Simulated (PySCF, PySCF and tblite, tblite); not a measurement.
# C7H10: telling isomers apart by computed NMR, part 3 of 4

PySCF and tblite. Atoms count from 0. The steps go on from the part before.

## Step 13: Shieldings, isomer D, conformer 1: PBE0/pcSseg-1 in chloroform

The job: settings as JSON, then the geometry in Å.

```
{"job": {"xc": "PBE0", "basis": "pcSseg-1", "solvent": "chloroform", "kind": "nmr", "pop": false}, "charge": 0, "multiplicity": 1}
C      1.316421    -0.875141     0.274225
C      0.714195    -0.432503     1.369756
C     -0.255033     0.642327     0.949860
C     -1.393263    -0.095133     0.204924
C     -0.693961    -0.610318    -1.066666
C      0.757281    -0.102321    -0.892389
C      0.505405     1.255926    -0.230075
H      2.020893    -1.681465     0.180273
H      0.813334    -0.793797     2.377201
H     -0.594690     1.315832     1.733215
H     -2.198319     0.598420    -0.036799
H     -1.806808    -0.901917     0.808735
H     -0.728018    -1.695906    -1.149464
H     -1.138561    -0.184467    -1.965836
H      1.348952    -0.114038    -1.804736
H      1.424270     1.756416     0.072585
H     -0.099096     1.930116    -0.834719
```

The program printed:

```text
coarse grid: 13808 points
cycle   1  E = -272.2792323604  dE =  1.110e+00  |g| = 3.920e-01  |ddm| = 3.637e+00
cycle   2  E = -272.2645433173  dE =  1.469e-02  |g| = 4.794e-01  |ddm| = 8.386e-01
cycle   3  E = -272.3221857425  dE = -5.764e-02  |g| = 4.417e-02  |ddm| = 5.050e-01
cycle   4  E = -272.3225226216  dE = -3.369e-04  |g| = 1.595e-02  |ddm| = 5.557e-02
cycle   5  E = -272.3225752153  dE = -5.259e-05  |g| = 5.713e-03  |ddm| = 1.766e-02
cycle   6  E = -272.3225829425  dE = -7.727e-06  |g| = 2.185e-04  |ddm| = 5.070e-03
final grid: 132176 points
cycle   7  E = -272.3663752375  dE = -4.196e-05  |g| = 8.562e-03  |ddm| = 4.563e-02
cycle   8  E = -272.3663624015  dE =  1.284e-05  |g| = 1.143e-02  |ddm| = 1.944e-02
cycle   9  E = -272.3663943901  dE = -3.199e-05  |g| = 4.921e-04  |ddm| = 1.109e-02
cycle  10  E = -272.3663944381  dE = -4.796e-08  |g| = 1.879e-04  |ddm| = 6.102e-04
cycle  11  E = -272.3663944462  dE = -8.130e-09  |g| = 3.903e-05  |ddm| = 1.894e-04
cycle  12  E = -272.3663944466  dE = -3.403e-10  |g| = 3.140e-06  |ddm| = 4.340e-05
converged SCF energy = -272.3663944466

GIAO shielding tensors (ppm)
atom      isotropic    diamagn.    paramagn.     s11        s22        s33       span
  0 C       42.062     253.358    -211.297    -67.910     35.397    158.697    226.607
  1 C       42.119     253.355    -211.236    -67.830     35.497    158.690    226.520
  2 C      142.053     246.072    -104.020    133.208    139.248    153.703     20.495
  3 C      160.178     246.053     -85.875    147.074    156.526    176.934     29.861
  4 C      160.159     246.056     -85.896    147.041    156.498    176.940     29.899
  5 C      142.063     246.070    -104.007    133.238    139.236    153.714     20.477
  6 C      134.472     246.567    -112.095    110.353    135.411    157.652     47.299
  7 H       25.220      31.447      -6.226     23.904     25.344     26.413      2.510
  8 H       25.224      31.445      -6.221     23.905     25.346     26.419      2.514
  9 H       28.889      31.215      -2.326     25.066     25.890     35.712     10.647
 10 H       29.913      29.714       0.199     25.145     27.118     37.475     12.330
 11 H       30.661      29.461       1.200     25.705     27.466     38.813     13.108
 12 H       30.663      29.462       1.201     25.708     27.469     38.812     13.105
 13 H       29.912      29.712       0.199     25.140     27.120     37.475     12.335
 14 H       28.891      31.215      -2.325     25.067     25.891     35.715     10.648
 15 H       30.347      30.483      -0.135     26.557     27.186     37.300     10.743
 16 H       30.626      30.807      -0.181     26.081     27.143     38.654     12.574
```

Wall time 33 s (1 thread of Arm Neoverse N1, shared host).

This run: HOMO -6.87 eV, LUMO 0.53 eV; dipole 0.43 D.

## Step 14: Averages, isomer D: properties at PBE0/pcSseg-1 in chloroform

The job: settings as JSON, then the geometry in Å.

```
{"job": {"study": "conf", "smiles": "C1=C[C@H]2CC[C@@H]1C2", "search": {"seed": 7708, "n_embed": 60, "ff_keep": 14, "window": 2.5, "nmax": 6, "temps": [250, 298.15, 350], "t_ref": 298.15, "order": 0.0005}, "level": {"nmr": {"xc": "PBE0", "basis": "pcSseg-1", "solvent": "chloroform"}}, "kind": "conf"}, "charge": 0, "multiplicity": 1}
C      1.316421    -0.875141     0.274225
C      0.714195    -0.432503     1.369756
C     -0.255033     0.642327     0.949860
C     -1.393263    -0.095133     0.204924
C     -0.693961    -0.610318    -1.066666
C      0.757281    -0.102321    -0.892389
C      0.505405     1.255926    -0.230075
H      2.020893    -1.681465     0.180273
H      0.813334    -0.793797     2.377201
H     -0.594690     1.315832     1.733215
H     -2.198319     0.598420    -0.036799
H     -1.806808    -0.901917     0.808735
H     -0.728018    -1.695906    -1.149464
H     -1.138561    -0.184467    -1.965836
H      1.348952    -0.114038    -1.804736
H      1.424270     1.756416     0.072585
H     -0.099096     1.930116    -0.834719
```

The program printed:

```text
conformer  sym    E(xTB)   E(DFT)   G(298.15 K)  weight  dipole/D
    1     Cs      0.000    0.000    0.000   1.0000    0.432

mean shielding (ppm) by class
class atoms           250 K   298.15 K      350 K
  0 C  0,1            42.09      42.09      42.09
  1 C  2,5          142.058    142.058    142.058
  2 C  3,4          160.169    160.169    160.169
  3 C  6            134.472    134.472    134.472
  4 H  7,8           25.222     25.222     25.222
  5 H  9,14           28.89      28.89      28.89
  6 H  10,13         29.912     29.912     29.912
  7 H  11,12         30.662     30.662     30.662
  8 H  15            30.348     30.348     30.348
  9 H  16            30.626     30.626     30.626
```

The search (ETKDG and KDG, MMFF94s, GFN2-xTB) embedded 60 structures, kept 1 distinct ones after the force field and 1 after xTB; 1 was carried on (window 2.5 kcal/mol at the search's own energies). Energies: PBE0/pcSseg-1 in chloroform with D3(BJ).

Conformer by conformer (298 K):

```csv
no.,group,mirror pair,ΔE xTB,ΔE DFT,ΔG,weight (%),μ (D),"A, B, C (GHz)"
1,Cs,no,0.00,0.00,0.00,100.0,0.43,"4.00, 3.50, 3.08"
```

Energies in kcal/mol. ΔG holds xTB vibrations and rotation, symmetry numbers and mirror pairs.

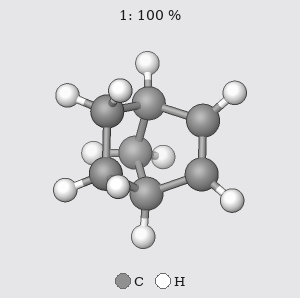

The one conformer.

Shifts against references run at the same level ($^{1}$H TMS 31.70, $^{13}$C TMS 187.6 ppm of shielding), by class of atoms, at 298 K:

```csv
atoms,environment,average
"C0, C1",alkene CH,145.5
C6,sp3 CH2 in a ring,53.1
"C2, C5",allylic sp3 CH,45.5
"C3, C4",sp3 CH2 in a ring,27.4
"H7, H8",hydrogen on an alkene CH,6.48
"H9, H14",hydrogen on an allylic sp3 CH,2.81
"H10, H13",hydrogen on an sp3 CH2 in a ring,1.79
H15,hydrogen on an sp3 CH2 in a ring,1.35
H16,hydrogen on an sp3 CH2 in a ring,1.07
"H11, H12",hydrogen on an sp3 CH2 in a ring,1.04
```

Effective distances for nuclear Overhauser effects, ⟨r⁻⁶⟩^(−1/6) over all pairs of two classes (Å): H15···H16 1.78; H10···H11 1.97; H10···H16 2.61; H9···H15 2.65; H9···H16 2.69; H9···H10 2.77; H7···H9 2.91; H9···H11 2.99.

## Step 15: Shieldings, isomer C, conformer 1: mPW1PW91/pcSseg-1 in water

The job: settings as JSON, then the geometry in Å.

```
{"job": {"xc": "mPW1PW91", "basis": "pcSseg-1", "solvent": "water", "grid": 1, "kind": "nmr", "pop": false}, "charge": 0, "multiplicity": 1}
C     -1.022448     1.276364     0.083709
C     -1.611412     0.137680    -0.255228
C     -0.869919    -1.067900    -0.761110
C      0.587394    -1.074893    -0.336616
C      0.937023    -0.811478     1.098942
C      1.252250     0.210535     0.046053
C      0.460976     1.505208     0.004763
H     -1.611937     2.119547     0.430388
H     -2.690220     0.034828    -0.190123
H     -0.919740    -1.084696    -1.857364
H     -1.364766    -1.979499    -0.406401
H      1.195129    -1.808027    -0.862018
H      1.756591    -1.366628     1.539837
H      0.126573    -0.596878     1.786101
H      2.298753     0.325675    -0.226795
H      0.692529     2.032321    -0.929624
H      0.776224     2.159873     0.825576
```

The program printed:

```text
final grid: 60984 points
cycle   1  E = -272.5897168298  dE =  1.058e+00  |g| = 3.727e-01  |ddm| = 3.700e+00
cycle   2  E = -272.5869580882  dE =  2.759e-03  |g| = 4.058e-01  |ddm| = 7.511e-01
cycle   3  E = -272.6299761779  dE = -4.302e-02  |g| = 3.716e-02  |ddm| = 4.453e-01
cycle   4  E = -272.6302316839  dE = -2.555e-04  |g| = 1.292e-02  |ddm| = 5.316e-02
cycle   5  E = -272.6302649434  dE = -3.326e-05  |g| = 5.324e-03  |ddm| = 1.514e-02
cycle   6  E = -272.6302717828  dE = -6.839e-06  |g| = 3.059e-04  |ddm| = 4.569e-03
cycle   7  E = -272.6302718025  dE = -1.969e-08  |g| = 1.374e-04  |ddm| = 4.656e-04
cycle   8  E = -272.6302718070  dE = -4.478e-09  |g| = 4.103e-05  |ddm| = 1.412e-04
cycle   9  E = -272.6302718074  dE = -4.159e-10  |g| = 4.954e-06  |ddm| = 4.314e-05
converged SCF energy = -272.6302718074

GIAO shielding tensors (ppm)
atom      isotropic    diamagn.    paramagn.     s11        s22        s33       span
  0 C       52.536     254.763    -202.227    -66.435     61.477    162.565    228.999
  1 C       52.563     254.763    -202.200    -66.394     61.515    162.567    228.961
  2 C      157.518     244.316     -86.798    145.464    155.964    171.127     25.663
  3 C      172.625     250.461     -77.836    148.224    162.138    207.513     59.288
  4 C      179.963     252.408     -72.445    162.589    173.762    203.537     40.947
  5 C      172.615     250.464     -77.849    148.203    162.127    207.515     59.312
  6 C      157.495     244.292     -86.797    145.433    155.937    171.114     25.681
  7 H       25.800      30.077      -4.277     23.289     26.573     27.536      4.247
  8 H       25.800      30.077      -4.276     23.290     26.574     27.537      4.248
  9 H       29.071      28.812       0.260     24.807     26.227     36.180     11.373
 10 H       29.234      28.814       0.420     24.372     27.349     35.981     11.609
 11 H       30.556      31.248      -0.692     23.229     27.625     40.812     17.583
 12 H       31.207      30.795       0.412     25.387     26.393     41.842     16.455
 13 H       31.214      31.420      -0.206     24.872     30.915     37.855     12.984
 14 H       30.556      31.245      -0.689     23.230     27.627     40.813     17.583
 15 H       29.072      28.807       0.264     24.808     26.228     36.179     11.371
 16 H       29.235      28.811       0.424     24.373     27.350     35.982     11.609
```

Run time: 23 s. Hardware: 1 thread of Arm Neoverse N1, shared host; peak memory 1.1 GiB.

Key values: HOMO -6.94 eV, LUMO 0.62 eV; dipole 0.46 D.

## Step 16: Single-point energy, isomer C, conformer 1: HF/6-311G** in water

The job, as its differences from that of step 15:

```diff
@@ -1,2 +1,2 @@
-{"job": {"xc": "mPW1PW91", "basis": "pcSseg-1", "solvent": "water", "grid": 1, "kind": "nmr", "pop": false}, "charge": 0, "multiplicity": 1}
+{"job": {"xc": "HF", "basis": "6-311G**", "solvent": "water", "kind": "sp"}, "charge": 0, "multiplicity": 1}
 C     -1.022448     1.276364     0.083709
```

The program printed:

```text
final grid: 132176 points
cycle   1  E = -270.8396348580  dE =  2.098e+00  |g| = 4.378e-01  |ddm| = 3.213e+00
cycle   2  E = -270.9099320642  dE = -7.030e-02  |g| = 1.258e-01  |ddm| = 5.019e-01
cycle   3  E = -270.9154433534  dE = -5.511e-03  |g| = 4.828e-02  |ddm| = 1.857e-01
cycle   4  E = -270.9161042675  dE = -6.609e-04  |g| = 6.791e-03  |ddm| = 5.561e-02
cycle   5  E = -270.9161207008  dE = -1.643e-05  |g| = 1.587e-03  |ddm| = 9.161e-03
cycle   6  E = -270.9161221612  dE = -1.460e-06  |g| = 5.093e-04  |ddm| = 3.654e-03
cycle   7  E = -270.9161222797  dE = -1.185e-07  |g| = 1.380e-04  |ddm| = 8.681e-04
cycle   8  E = -270.9161222916  dE = -1.188e-08  |g| = 2.275e-05  |ddm| = 3.608e-04
cycle   9  E = -270.9161222919  dE = -2.777e-10  |g| = 7.363e-06  |ddm| = 5.264e-05
converged SCF energy = -270.9161222919
```

Wall time 6.5 s (1 thread of Arm Neoverse N1, shared host).

Key values: HOMO -9.32 eV, LUMO 4.23 eV; dipole 0.39 D.

## Step 17: Boltzmann average, isomer C: properties at mPW1PW91/pcSseg-1 in water

The job: settings as JSON, then the geometry in Å.

```
{"job": {"study": "conf", "smiles": "C1=CC[C@H]2C[C@H]2C1", "search": {"seed": 7708, "n_embed": 60, "ff_keep": 14, "window": 2.5, "nmax": 6, "temps": [250, 298.15, 350], "t_ref": 298.15, "order": 0.0005}, "level": {"nmr": {"xc": "mPW1PW91", "basis": "pcSseg-1", "solvent": "water", "grid": 1}, "sp": {"xc": "HF", "basis": "6-311G**", "solvent": "water"}, "alter": {"geometry": "GFN1-xTB"}, "change": "mPW1PW91/pcSseg-1; solvent water; energies HF/6-311G**; grid level 1; GFN1-xTB geometries"}, "kind": "conf"}, "charge": 0, "multiplicity": 1}
C     -1.022448     1.276364     0.083709
C     -1.611412     0.137680    -0.255228
C     -0.869919    -1.067900    -0.761110
C      0.587394    -1.074893    -0.336616
C      0.937023    -0.811478     1.098942
C      1.252250     0.210535     0.046053
C      0.460976     1.505208     0.004763
H     -1.611937     2.119547     0.430388
H     -2.690220     0.034828    -0.190123
H     -0.919740    -1.084696    -1.857364
H     -1.364766    -1.979499    -0.406401
H      1.195129    -1.808027    -0.862018
H      1.756591    -1.366628     1.539837
H      0.126573    -0.596878     1.786101
H      2.298753     0.325675    -0.226795
H      0.692529     2.032321    -0.929624
H      0.776224     2.159873     0.825576
```

The program printed:

```text
conformer  sym    E(xTB)   E(DFT)   G(298.15 K)  weight  dipole/D
    1     Cs      0.000    0.000    0.000   1.0000    0.392

mean shielding (ppm) by class
class atoms           250 K   298.15 K      350 K
  0 C  0,1           52.549     52.549     52.549
  1 C  2,6          157.507    157.507    157.507
  2 C  3,5           172.62     172.62     172.62
  3 C  4            179.963    179.963    179.963
  4 H  7,8             25.8       25.8       25.8
  5 H  9,15          29.071     29.071     29.071
  6 H  10,16         29.235     29.235     29.235
  7 H  11,14         30.556     30.556     30.556
  8 H  12            31.207     31.207     31.207
  9 H  13            31.214     31.214     31.214
```

Against the first level, at 298 K (shieldings, ppm; largest changes first):

| atoms | PBE0/pcSseg-1 in chloroform | mPW1PW91/pcSseg-1 in water | change |
| --- | --- | --- | --- |
| C0, C1 | 54.5 | 52.5 | -1.9 |
| C2, C6 | 158.8 | 157.5 | -1.3 |
| C3, C5 | 173.8 | 172.6 | -1.2 |
| C4 | 181.2 | 180.0 | -1.2 |
| H12 | 31.29 | 31.21 | -0.08 |
| H7, H8 | 25.88 | 25.80 | -0.08 |
| H11, H14 | 30.62 | 30.56 | -0.07 |
| H13 | 31.27 | 31.21 | -0.05 |
| H9, H15 | 29.07 | 29.07 | -0.00 |
| H10, H16 | 29.23 | 29.23 | +0.00 |

Weights: from PBE0/pcSseg-1 in chloroform energies 1: 100 %; from HF/6-311G** in water energies 1: 100 % (with a dispersion term where the level has one and the same thermal terms, so they don't follow from the SCF energies alone).

## Step 18: Shieldings, isomer D, conformer 1: B3LYP/pcSseg-1 in cyclohexane

The job: settings as JSON, then the geometry in Å.

```
{"job": {"xc": "B3LYP", "basis": "pcSseg-1", "solvent": "cyclohexane", "scf": {"conv": 1e-07}, "kind": "nmr", "pop": false}, "charge": 0, "multiplicity": 1}
C      1.316421    -0.875141     0.274225
C      0.714195    -0.432503     1.369756
C     -0.255033     0.642327     0.949860
C     -1.393263    -0.095133     0.204924
C     -0.693961    -0.610318    -1.066666
C      0.757281    -0.102321    -0.892389
C      0.505405     1.255926    -0.230075
H      2.020893    -1.681465     0.180273
H      0.813334    -0.793797     2.377201
H     -0.594690     1.315832     1.733215
H     -2.198319     0.598420    -0.036799
H     -1.806808    -0.901917     0.808735
H     -0.728018    -1.695906    -1.149464
H     -1.138561    -0.184467    -1.965836
H      1.348952    -0.114038    -1.804736
H      1.424270     1.756416     0.072585
H     -0.099096     1.930116    -0.834719
```

The program printed:

```text
final grid: 132176 points
cycle   1  E = -272.6404441652  dE =  1.035e+00  |g| = 4.512e-01  |ddm| = 3.670e+00
cycle   2  E = -272.6049945719  dE =  3.545e-02  |g| = 6.002e-01  |ddm| = 1.021e+00
cycle   3  E = -272.6964987125  dE = -9.150e-02  |g| = 5.604e-02  |ddm| = 6.462e-01
cycle   4  E = -272.6970571638  dE = -5.585e-04  |g| = 1.849e-02  |ddm| = 6.962e-02
cycle   5  E = -272.6971251173  dE = -6.795e-05  |g| = 7.357e-03  |ddm| = 2.113e-02
cycle   6  E = -272.6971379642  dE = -1.285e-05  |g| = 2.970e-04  |ddm| = 6.606e-03
cycle   7  E = -272.6971379845  dE = -2.025e-08  |g| = 6.556e-05  |ddm| = 5.322e-04
converged SCF energy = -272.6971379845

GIAO shielding tensors (ppm)
atom      isotropic    diamagn.    paramagn.     s11        s22        s33       span
  0 C       36.921     253.184    -216.262    -73.953     31.451    153.265    227.218
  1 C       36.980     253.183    -216.203    -73.869     31.553    153.258    227.127
  2 C      135.618     246.005    -110.386    127.004    132.646    147.205     20.201
  3 C      153.987     246.072     -92.085    141.503    149.904    170.553     29.050
  4 C      153.970     246.075     -92.105    141.474    149.876    170.560     29.086
  5 C      135.634     246.005    -110.371    127.040    132.641    147.222     20.182
  6 C      128.247     246.664    -118.418    103.900    129.525    151.315     47.414
  7 H       25.486      31.673      -6.187     24.261     25.652     26.545      2.283
  8 H       25.490      31.672      -6.183     24.264     25.655     26.550      2.286
  9 H       29.071      31.152      -2.080     25.462     26.287     35.465     10.003
 10 H       30.059      29.961       0.098     25.529     27.430     37.217     11.688
 11 H       30.751      29.792       0.959     26.049     27.718     38.487     12.439
 12 H       30.753      29.794       0.958     26.051     27.720     38.487     12.436
 13 H       30.058      29.960       0.098     25.524     27.432     37.217     11.692
 14 H       29.073      31.153      -2.080     25.464     26.288     35.468     10.004
 15 H       30.426      30.558      -0.131     26.822     27.419     37.038     10.216
 16 H       30.767      31.111      -0.344     26.406     27.450     38.444     12.038
```

Wall time 32 s (1 thread of Arm Neoverse N1, shared host); peak memory 1.1 GiB.

Key values: HOMO -6.62 eV, LUMO 0.32 eV; dipole 0.34 D.

## Step 19: Single-point energy, isomer D, conformer 1: r2SCAN/pcseg-1 in cyclohexane

The job, as its differences from that of step 18:

```diff
@@ -1,2 +1,2 @@
-{"job": {"xc": "B3LYP", "basis": "pcSseg-1", "solvent": "cyclohexane", "scf": {"conv": 1e-07}, "kind": "nmr", "pop": false}, "charge": 0, "multiplicity": 1}
+{"job": {"xc": "r2SCAN", "basis": "pcseg-1", "solvent": "cyclohexane", "kind": "sp"}, "charge": 0, "multiplicity": 1}
 C      1.316421    -0.875141     0.274225
```

The program printed:

```text
coarse grid: 60984 points
cycle   1  E = -272.4342307576  dE =  7.884e-01  |g| = 4.568e-01  |ddm| = 4.095e+00
cycle   2  E = -272.3737862764  dE =  6.044e-02  |g| = 6.817e-01  |ddm| = 1.191e+00
cycle   3  E = -272.4943620185  dE = -1.206e-01  |g| = 6.176e-02  |ddm| = 8.142e-01
cycle   4  E = -272.4951275582  dE = -7.655e-04  |g| = 1.932e-02  |ddm| = 1.022e-01
cycle   5  E = -272.4952115465  dE = -8.399e-05  |g| = 5.955e-03  |ddm| = 2.609e-02
cycle   6  E = -272.4952204736  dE = -8.927e-06  |g| = 4.948e-04  |ddm| = 7.221e-03
final grid: 132176 points
cycle   7  E = -272.4977642518  dE = -9.882e-07  |g| = 9.225e-04  |ddm| = 5.339e-03
cycle   8  E = -272.4977639901  dE =  2.616e-07  |g| = 1.369e-03  |ddm| = 2.479e-03
cycle   9  E = -272.4977644691  dE = -4.789e-07  |g| = 1.039e-04  |ddm| = 1.530e-03
cycle  10  E = -272.4977644716  dE = -2.559e-09  |g| = 1.924e-05  |ddm| = 1.721e-04
cycle  11  E = -272.4977644717  dE = -7.628e-11  |g| = 8.515e-06  |ddm| = 3.067e-05
converged SCF energy = -272.4977644717
```

Wall time 23 s (1 thread of Arm Neoverse N1, shared host).

In short: HOMO -5.97 eV, LUMO -0.32 eV; dipole 0.43 D.

## Step 20: The ensemble, isomer D: properties at B3LYP/pcSseg-1 in cyclohexane

The job: settings as JSON, then the geometry in Å.

```
{"job": {"study": "conf", "smiles": "C1=C[C@H]2CC[C@@H]1C2", "search": {"seed": 7708, "n_embed": 60, "ff_keep": 14, "window": 2.5, "nmax": 6, "temps": [250, 298.15, 350], "t_ref": 298.15, "order": 0.0005}, "level": {"nmr": {"xc": "B3LYP", "basis": "pcSseg-1", "solvent": "cyclohexane", "scf": {"conv": 1e-07}}, "sp": {"xc": "r2SCAN", "basis": "pcseg-1", "solvent": "cyclohexane"}, "change": "B3LYP/pcSseg-1; solvent cyclohexane; energies r2SCAN/pcseg-1; conv 1e-07"}, "kind": "conf"}, "charge": 0, "multiplicity": 1}
C      1.316421    -0.875141     0.274225
C      0.714195    -0.432503     1.369756
C     -0.255033     0.642327     0.949860
C     -1.393263    -0.095133     0.204924
C     -0.693961    -0.610318    -1.066666
C      0.757281    -0.102321    -0.892389
C      0.505405     1.255926    -0.230075
H      2.020893    -1.681465     0.180273
H      0.813334    -0.793797     2.377201
H     -0.594690     1.315832     1.733215
H     -2.198319     0.598420    -0.036799
H     -1.806808    -0.901917     0.808735
H     -0.728018    -1.695906    -1.149464
H     -1.138561    -0.184467    -1.965836
H      1.348952    -0.114038    -1.804736
H      1.424270     1.756416     0.072585
H     -0.099096     1.930116    -0.834719
```

The program printed:

```text
conformer  sym    E(xTB)   E(DFT)   G(298.15 K)  weight  dipole/D
    1     Cs      0.000    0.000    0.000   1.0000    0.434

mean shielding (ppm) by class
class atoms           250 K   298.15 K      350 K
  0 C  0,1           36.951     36.951     36.951
  1 C  2,5          135.626    135.626    135.626
  2 C  3,4          153.978    153.978    153.978
  3 C  6            128.247    128.247    128.247
  4 H  7,8           25.488     25.488     25.488
  5 H  9,14          29.072     29.072     29.072
  6 H  10,13         30.058     30.058     30.058
  7 H  11,12         30.752     30.752     30.752
  8 H  15            30.426     30.426     30.426
  9 H  16            30.767     30.767     30.767
```

Against the first level, at 298 K (shifts, ppm; largest changes first):

| atoms | PBE0/pcSseg-1 in chloroform | B3LYP/pcSseg-1 in cyclohexane | change |
| --- | --- | --- | --- |
| C2, C5 | 45.5 | 46.6 | +1.1 |
| C6 | 53.1 | 54.0 | +0.9 |
| C3, C4 | 27.4 | 28.3 | +0.9 |
| C0, C1 | 145.5 | 145.3 | -0.2 |
| H7, H8 | 6.48 | 6.33 | -0.14 |
| H9, H14 | 2.81 | 2.75 | -0.06 |
| H15 | 1.35 | 1.39 | +0.04 |
| H11, H12 | 1.04 | 1.07 | +0.03 |
| H10, H13 | 1.79 | 1.76 | -0.02 |
| H16 | 1.07 | 1.05 | -0.02 |

Weights: from PBE0/pcSseg-1 in chloroform energies 1: 100 %; from r2SCAN/pcseg-1 in cyclohexane energies 1: 100 % (with a dispersion term where the level has one and the same thermal terms, so they don't follow from the SCF energies alone).

(Part 3 of 4 ends here.)
